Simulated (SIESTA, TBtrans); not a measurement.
## Green-function transport: 7 layers of LiF(001) between Fe(100) leads (relaxed at zero bias, lead layers held)

A study of how the conductance of 7 layers of LiF(001) between Fe(100) leads (relaxed at zero bias, lead layers held) changes with the level of theory. The current runs along the third cell vector; the first and last atoms are layers of the leads.

Program: SIESTA 5.4.2 and TBtrans 5.4.2. Level of theory: PBE, numerical atomic orbitals (DZP), PseudoDojo norm-conserving files converted to PSML; other levels are named step by step, in the first sound run; inputs show where later runs differ. Results are calculated unless marked as measured.

## Step 1: The structure

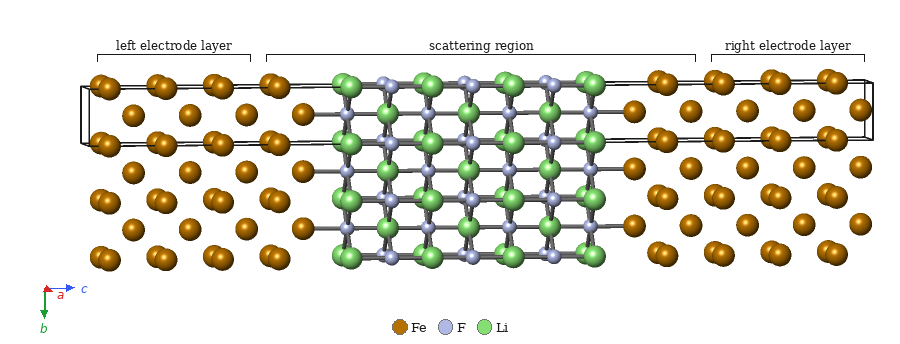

The starting structure, seen from the side, with the c axis across the page (iron orange, fluorine light blue, lithium green). 1×3×1 cells are drawn. Some periodic images of atoms are drawn too.

The cell holds 31 atoms: 17 Fe, 7 F and 7 Li. Cell: a = 2.830 Å, b = 2.830 Å, c = 39.220 Å, α = 90.0°, β = 90.0°, γ = 90.0°. Regions: left electrode layer, 6 atoms (6 Fe); scattering region, 19 atoms (5 Fe, 7 F and 7 Li); right electrode layer, 6 atoms (6 Fe). The structure's axis is c.

## Step 2: Relaxing the channel

Contact distances set the coupling to the leads, so they are relaxed before any transport step; the lead layers are held so that they stay copies of the electrode cell.

The input, RELAX.fdf:

```
SystemLabel RELAX
NumberOfAtoms 31
NumberOfSpecies 3
%block ChemicalSpeciesLabel
  1 26 Fe
  2 9 F
  3 3 Li
%endblock ChemicalSpeciesLabel
LatticeConstant 1.0 Ang
%block LatticeVectors
  2.830000 0.000000 0.000000
  0.000000 2.830000 0.000000
  0.000000 0.000000 39.220000
%endblock LatticeVectors
AtomicCoordinatesFormat Ang
%block AtomicCoordinatesAndAtomicSpecies
  0.000000 0.000000 0.707500 1
  1.415000 1.415000 2.122500 1
  0.000000 0.000000 3.537500 1
  1.415000 1.415000 4.952500 1
  0.000000 0.000000 6.367500 1
  1.415000 1.415000 7.782500 1
  0.000000 0.000000 9.197500 1
  1.415000 1.415000 10.612500 1
  1.415000 1.415000 12.812500 2
  0.000000 0.000000 12.812500 3
  0.000000 0.000000 14.842500 2
  1.415000 1.415000 14.842500 3
  1.415000 1.415000 16.872500 2
  0.000000 0.000000 16.872500 3
  0.000000 0.000000 18.902500 2
  1.415000 1.415000 18.902500 3
  1.415000 1.415000 20.932500 2
  0.000000 0.000000 20.932500 3
  0.000000 0.000000 22.962500 2
  1.415000 1.415000 22.962500 3
  1.415000 1.415000 24.992500 2
  0.000000 0.000000 24.992500 3
  1.415000 1.415000 27.192500 1
  0.000000 0.000000 28.607500 1
  1.415000 1.415000 30.022500 1
  0.000000 0.000000 31.437500 1
  1.415000 1.415000 32.852500 1
  0.000000 0.000000 34.267500 1
  1.415000 1.415000 35.682500 1
  0.000000 0.000000 37.097500 1
  1.415000 1.415000 38.512500 1
%endblock AtomicCoordinatesAndAtomicSpecies
%block DM.InitSpin
  1 2.50
  2 2.50
  3 2.50
  4 2.50
  5 2.50
  6 2.50
  7 2.50
  8 2.50
  23 2.50
  24 2.50
  25 2.50
  26 2.50
  27 2.50
  28 2.50
  29 2.50
  30 2.50
  31 2.50
%endblock DM.InitSpin
XC.Functional GGA
XC.Authors PBE
PAO.BasisSize DZP
PAO.EnergyShift 0.01 Ry
PAO.SplitNorm 0.15
Mesh.Cutoff 200 Ry
ElectronicTemperature 1200 K
Spin polarized
MaxSCFIterations 100
SCF.MustConverge false
SCF.DM.Tolerance 0.001
SCF.H.Tolerance 0.01 eV
SCF.Mixer.Method Pulay
SCF.Mixer.Weight 0.1
SCF.Mixer.History 8
WriteMullikenPop 1
PAO.Polarization.NonPerturbative true
%block kgrid.MonkhorstPack
  4 0 0 0.0
  0 4 0 0.0
  0 0 1 0.0
%endblock kgrid.MonkhorstPack
Diag.ParallelOverK true
MD.TypeOfRun Broyden
MD.Steps 14
MD.MaxForceTol 0.1 eV/Ang
MD.MaxDispl 0.15 Ang
Geometry.Must.Converge false
WriteForces true
WriteMDXmol true
%block Geometry.Constraints
  atom [1 -- 6]
  atom [26 -- 31]
%endblock Geometry.Constraints
```

Command:

```console
$ OMP_NUM_THREADS=1 mpirun -n 4 siesta RELAX.fdf > relax.out
```

The log of the run:

```text
[set-up: chosen lines alone; mixer, timer, moment and ruler lines and repeats of a warning are left out throughout]
                           *  WELCOME TO SIESTA  *
reinit: Reading from file RELAX.fdf
reinit: System Label: RELAX
Semicore shell(s) with  8 electrons included in the valence for Fe
Semicore shell(s) with  2 electrons included in the valence for Li
%block PAO.Basis                 # Define Basis set
# WARNING: This information might be incomplete!
Fe                    5                    # Species label, number of l-shells
 n=3   0   1                         # n, l, Nzeta
   2.379
   1.000
 n=4   0   2                         # n, l, Nzeta
   6.575      4.796
   1.000      1.000
 n=3   1   1                         # n, l, Nzeta
   2.635
   1.000
 n=4   1   1                         # n, l, Nzeta
   6.575
   1.000
 n=3   2   2                         # n, l, Nzeta
   4.098      2.575
   1.000      1.000
F                     3                    # Species label, number of l-shells
 n=2   0   2                         # n, l, Nzeta
   3.215      2.050
   1.000      1.000
 n=2   1   2                         # n, l, Nzeta
   3.929      2.489
   1.000      1.000
 n=3   2   1                         # n, l, Nzeta
   3.929
   1.000
Li                    3                    # Species label, number of l-shells
 n=1   0   1                         # n, l, Nzeta
   2.447
   1.000
 n=2   0   2                         # n, l, Nzeta
   8.986      6.783
   1.000      1.000
 n=2   1   1                         # n, l, Nzeta
   8.986
   1.000
%endblock PAO.Basis
siesta: System type = bulk
initatomlists: Number of atoms, orbitals, and projectors:     31   456   453
redata: Spin configuration                          = collinear
redata: Mesh Cutoff                                 =   200.0000 Ry
redata: Max. number of SCF Iter                     =      100
Total number of electrons:   342.000000
siesta: k-grid: Number of k-points = 11
  [ 1 -- 6 ]
  [ 26 -- 31 ]
                        Begin Broyden opt. move =      0
Attempting to read DM from file... Failed...
InitMesh: MESH = 30 x 30 x 360 = 324000
InitMesh: Mesh cutoff (required, used) =   200.000   232.858 Ry
[...]
iscf     Eharris(eV)        E_KS(eV)     FreeEng(eV)     dDmax    Ef(eV) dHmax(eV)
   scf:    1   -63138.371945   -63771.517943   -63772.355383  0.508789 -2.347409138.206009
   scf:    2   282140.499890    48337.878355    48337.442807  1.605269 -5.245206**********
   scf:    3   -24052.953384   -60683.035553   -60683.953281  1.698837 -3.234659627.999277
   scf:    4   -63943.780783   -63955.314165   -63956.043170  0.582391 -3.318537 62.115085
   scf:    5   -63961.599676   -64011.086798   -64011.777751  0.174553 -3.379418 35.015677
   scf:    6   -63728.094199   -63940.393528   -63941.122406  0.315864 -3.970502107.878916
   scf:    7   -63983.853547   -64019.034037   -64019.769902  0.111742 -4.021058 40.939436
   scf:    8   -64038.629866   -64045.846826   -64046.549849  0.236974 -4.363793  8.738816
   scf:    9   -64046.953262   -64048.366215   -64049.062770  0.032141 -4.470242  8.354249
   scf:   10   -64034.479111   -64045.288939   -64045.980154  0.053420 -4.514667 16.416328
   scf:   11   -64050.214316   -64050.526517   -64051.192051  0.058679 -4.753278  4.088629
   scf:   12   -64029.620243   -64043.760946   -64044.447084  0.087581 -4.826560 19.663051
[... 161 or more further cycles, with the geometry moves between them ...]
   scf:   18   -64051.184336   -64051.181558   -64051.835896  0.002863 -5.410671  0.257067
   scf:   19   -64051.182127   -64051.182658   -64051.836775  0.001123 -5.410049  0.096605
   scf:   20   -64051.178599   -64051.181657   -64051.835822  0.000722 -5.410923  0.269467
   scf:   21   -64051.181834   -64051.182677   -64051.836672  0.000613 -5.410701  0.154698
   scf:   22   -64051.182657   -64051.182818   -64051.836978  0.000267 -5.409521  0.042473
   scf:   23   -64051.182675   -64051.182807   -64051.836958  0.000193 -5.410252  0.065969
   scf:   24   -64051.182803   -64051.182846   -64051.837008  0.000199 -5.409862  0.039038
   scf:   25   -64051.182766   -64051.182828   -64051.836966  0.000112 -5.409726  0.071553
   scf:   26   -64051.182787   -64051.182862   -64051.836930  0.000373 -5.410266  0.087957
   scf:   27   -64051.182804   -64051.182870   -64051.837016  0.000237 -5.410194  0.031031
   scf:   28   -64051.182855   -64051.182866   -64051.837030  0.000087 -5.410706  0.015210
   scf:   29   -64051.182859   -64051.182864   -64051.837033  0.000048 -5.410833  0.005059
SCF Convergence by DM+H criterion
max |DM_out - DM_in|         :     0.0000477692
max |H_out - H_in|      (eV) :     0.0050590447
SCF cycle converged after 29 iterations
[...]
siesta: E_KS(eV) =           -64051.1829
[...]
Max    0.092137    constrained
[...]
outcoor: Relaxed atomic coordinates (Ang):
[...]
siesta: Final energy (eV):
siesta:  Band Struct. =  -11803.261918
siesta:       Kinetic =   30795.327409
siesta:       Hartree =  151644.429862
siesta:         Edftu =       0.000000
siesta:       Eso     =       0.000000
siesta:    Ext. field =       0.000000
siesta:         Exch. =   -9100.680442
siesta:         Corr. =    -522.028774
siesta:     Bulk bias =       0.000000
siesta:   Exch.-corr. =   -9622.709215
siesta:  Ion-electron = -336008.317138
siesta:       Ion-ion =   99140.086218
siesta:       Ekinion =       0.000000
siesta: D3 dispersion =       0.000000
siesta:         Total =  -64051.182864
siesta:         Fermi =      -5.410833
siesta: Atomic forces (eV/Ang):
siesta:      1    0.000000   -0.000000   -0.029139
siesta:      2    0.000000    0.000000    0.041891
siesta:      3   -0.000000   -0.000000   -0.005360
siesta:      4   -0.000000   -0.000000    0.027201
siesta:      5   -0.000000   -0.000000   -0.209120
siesta:      6   -0.000000   -0.000000   -0.189522
siesta:      7    0.000000    0.000000    0.017458
siesta:      8   -0.000000   -0.000000   -0.068204
siesta:      9    0.000000   -0.000000   -0.008075
siesta:     10   -0.000000    0.000000   -0.004740
siesta:     11   -0.000000   -0.000000    0.015621
siesta:     12   -0.000000    0.000000    0.055965
siesta:     13    0.000000   -0.000000    0.004989
siesta:     14   -0.000000   -0.000000   -0.001521
siesta:     15    0.000000    0.000000   -0.000341
siesta:     16   -0.000000   -0.000000    0.000416
siesta:     17    0.000000   -0.000000   -0.005515
siesta:     18    0.000000    0.000000    0.002055
siesta:     19   -0.000000   -0.000000   -0.016403
siesta:     20   -0.000000   -0.000000   -0.055426
siesta:     21   -0.000000   -0.000000    0.012162
siesta:     22   -0.000000   -0.000000    0.004512
siesta:     23    0.000000    0.000000    0.092137
siesta:     24    0.000000    0.000000   -0.001684
siesta:     25   -0.000000    0.000000    0.047372
siesta:     26   -0.000000   -0.000000    0.250333
siesta:     27    0.000000   -0.000000    0.012636
siesta:     28   -0.000000    0.000000    0.019145
siesta:     29    0.000000   -0.000000   -0.041260
siesta:     30   -0.000000    0.000000    0.028991
siesta:     31   -0.000000   -0.000000   -0.002306
siesta: ----------------------------------------
siesta:    Tot    0.000000    0.000000   -0.005732
[...]
WARNING: BASIS_ENTHALPY and BASIS_HARRIS_ENTHALPY files are deprecated. They will be removed in future releases.
[...]
Mulliken Atomic Populations:
Atom #   charge [q] valence [e]      Sz [e]  Species
     1    -0.001029   16.001029    2.201474  Fe
     2     0.000572   15.999428    2.202019  Fe
     3    -0.001880   16.001880    2.190016  Fe
     4     0.001159   15.998841    2.188998  Fe
     5    -0.008316   16.008316    2.174211  Fe
     6     0.028092   15.971908    2.366759  Fe
     7    -0.181738   16.181738    2.293163  Fe
     8     0.336349   15.663651    2.990440  Fe
     9    -0.342377    7.342377    0.022739  F
    10     0.153675    2.846325   -0.046821  Li
    11    -0.398861    7.398861    0.000400  F
    12     0.420135    2.579865    0.005593  Li
    13    -0.400510    7.400510    0.000005  F
    14     0.394328    2.605672    0.001022  Li
    15    -0.399606    7.399606    0.000004  F
    16     0.399640    2.600360   -0.000114  Li
    17    -0.400519    7.400519    0.000005  F
    18     0.394335    2.605665    0.001025  Li
    19    -0.398867    7.398867    0.000402  F
    20     0.420072    2.579928    0.005644  Li
    21    -0.342427    7.342427    0.022835  F
    22     0.154131    2.845869   -0.046352  Li
    23     0.335315   15.664685    2.990758  Fe
    24    -0.179792   16.179792    2.300813  Fe
    25     0.028889   15.971111    2.366393  Fe
    26    -0.011740   16.011740    2.160455  Fe
    27     0.002262   15.997738    2.190217  Fe
    28    -0.001994   16.001994    2.190597  Fe
    29     0.000906   15.999094    2.203851  Fe
    30    -0.000891   16.000891    2.201491  Fe
    31     0.000687   15.999313    2.196282  Fe
-------------------------------------------
 Total     0.000000               39.374325
[...]
Job completed
Job completed
```

Wall time 11 min (4 MPI ranks of Arm Neoverse V2, shared host); peak memory 1.3 GiB.

Step by step:

```tsv
step	energy less that of the first step (eV)
1	0.0000
2	-0.0389
3	-0.0655
```

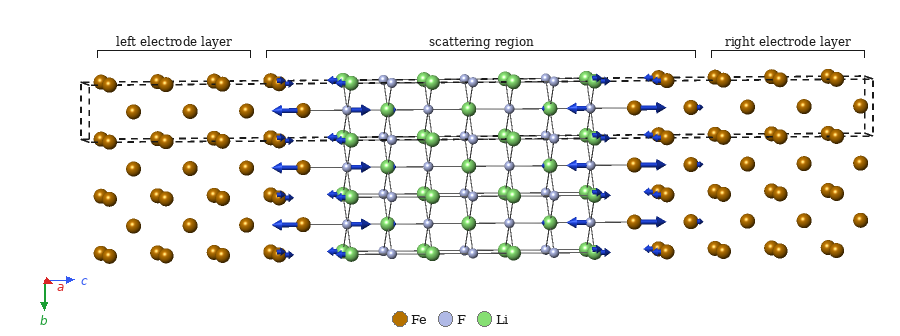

Displacements in the relaxation, exaggerated; the longest in the cell stands for 0.05 Å. 1×3×1 cells are drawn. Some periodic images of atoms are drawn too.

The atoms that moved most (Å):

```tsv
atom	dx	dy	dz	length
Fe23	0.000	0.000	0.046	0.046
Fe8	0.000	0.000	-0.045	0.045
F21	0.000	0.000	-0.036	0.036
F9	0.000	0.000	0.035	0.035
Li22	0.000	0.000	0.018	0.018
Li10	0.000	0.000	-0.018	0.018
Fe24	0.000	0.000	-0.016	0.016
Fe7	0.000	0.000	0.016	0.016
```

Final coordinates:

```xyz
31
Lattice="2.8300 0.0000 0.0000 0.0000 2.8300 0.0000 0.0000 0.0000 39.2200" Properties=species:S:1:pos:R:3 pbc="T T T"
Fe    0.0000    0.0000    0.7075
Fe    1.4150    1.4150    2.1225
Fe    0.0000    0.0000    3.5375
Fe    1.4150    1.4150    4.9525
Fe    0.0000    0.0000    6.3675
Fe    1.4150    1.4150    7.7825
Fe    0.0000    0.0000    9.2132
Fe    1.4150    1.4150   10.5674
F     1.4150    1.4150   12.8480
Li    0.0000    0.0000   12.7946
F     0.0000    0.0000   14.8436
Li    1.4150    1.4150   14.8471
F     1.4150    1.4150   16.8720
Li    0.0000    0.0000   16.8727
F     0.0000    0.0000   18.9025
Li    1.4150    1.4150   18.9025
F     1.4150    1.4150   20.9330
Li    0.0000    0.0000   20.9323
F     0.0000    0.0000   22.9614
Li    1.4150    1.4150   22.9579
F     1.4150    1.4150   24.9570
Li    0.0000    0.0000   25.0105
Fe    1.4150    1.4150   27.2382
Fe    0.0000    0.0000   28.5915
Fe    1.4150    1.4150   30.0337
Fe    0.0000    0.0000   31.4375
Fe    1.4150    1.4150   32.8525
Fe    0.0000    0.0000   34.2675
Fe    1.4150    1.4150   35.6825
Fe    0.0000    0.0000   37.0975
Fe    1.4150    1.4150   38.5125
```

Numbers from this step:

```
free energy                            : -64051.8370 eV
Fermi energy                           : -5.411 eV
orbitals                               : 456
largest force component on a free atom : 0.09214 eV/Å
geometry steps                         : 4
```

Mulliken moment by element, in μB:

```tsv
element	atoms	mean	spread (r.m.s.)	least	largest
Fe	17	2.32	0.25	2.16	2.99
F	7	0.01	0.01	0.00	0.02
Li	7	-0.01	0.02	-0.05	0.01
```

The atoms farthest from the mean of their element:

```tsv
atom	x, y, z (Å)	Mulliken moment (μB)
Fe23	1.42, 1.42, 27.24	2.99
Fe8	1.42, 1.42, 10.57	2.99
Fe26	0.00, 0.00, 31.44	2.16
Fe5	0.00, 0.00, 6.37	2.17
Fe4	1.42, 1.42, 4.95	2.19
Fe27	1.42, 1.42, 32.85	2.19
Fe28	0.00, 0.00, 34.27	2.19
Fe3	0.00, 0.00, 3.54	2.19
```

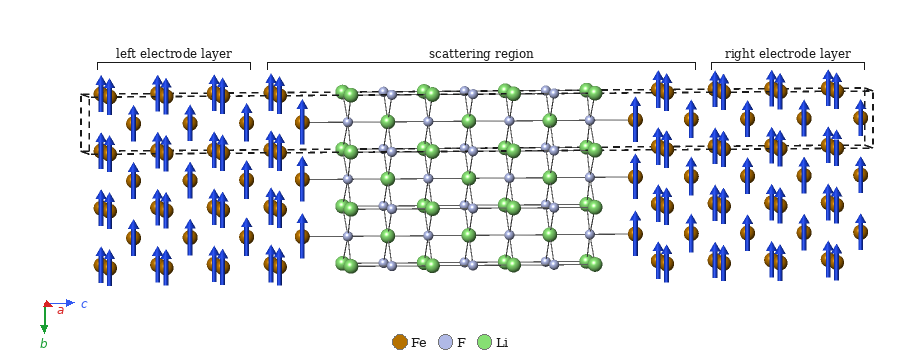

Mulliken moment as arrows, the longest 2.99 μB. Up and down stand for the sign. Arrows give size and sign along the axis of quantisation, drawn up and down the page. 1×3×1 cells are drawn. Some periodic images of atoms are drawn too.

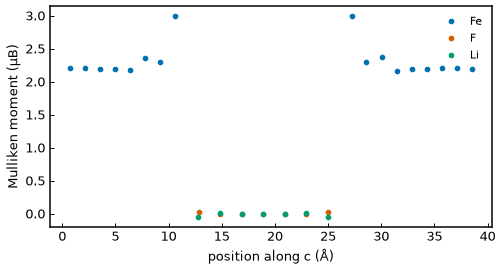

Mulliken moment along the cell.

The path lists 3 of the run's 4 geometries; the energy of the last one is missing from the table. From the first geometry to the last the energy changes by -0.0702 eV.

(Continued in part 2 of 5.)

[Logs are printed without paths, hosts, clocks, repeated set-up lines and the standing remarks that a program may print on its own settings, such as how far it seeks lower states.]

[Hosts, paths, dates, database ids (printed as entryN), source tags and the programs' standing remarks are cut or masked in the printed files.]

[The hand estimate by Mott's formula is printed only where it lies within 25 % of the full integral.]
